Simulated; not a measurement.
# 1T-SnS₂ 3 layers from above and from the side

1T-SnS₂ 3 layers; a = 3.668 Å in the plane. Cell and atoms were relaxed with PBE with D3(BJ) dispersion.

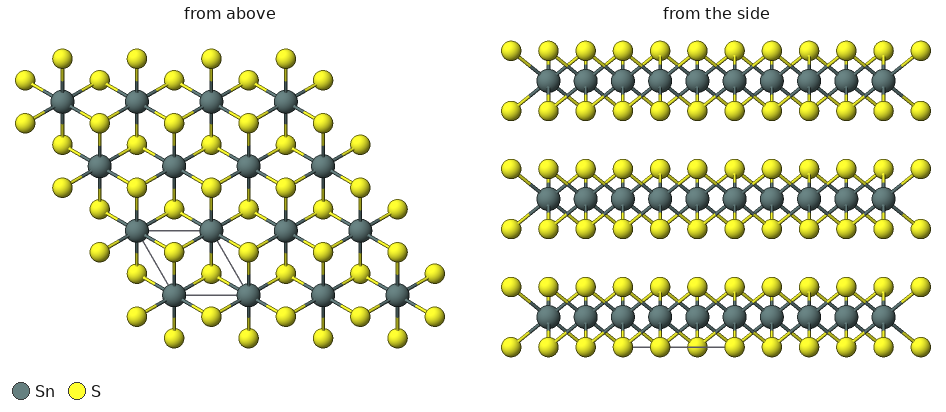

Three layers lie on one another. The gap between them, from the highest nuclei of one to the lowest of the next, measures 2.86 Å, and no bonds cross it. The closest atoms on its two sides are 3.55 Å apart. Each Sn has six S neighbours, 2.58 Å away, at the corners of a regular octahedron. Seen from above, the upper and lower neighbours of Sn show at different places, turned by about 60°, which tells the octahedron from a prism.

Cost of the run (cell relaxation, PBE-D3(BJ), SnS2, 9 atoms, k-mesh 12×12×1, cutoff 420 eV): 4.6 min of wall time on 4 threads of Arm Neoverse N1, shared host.
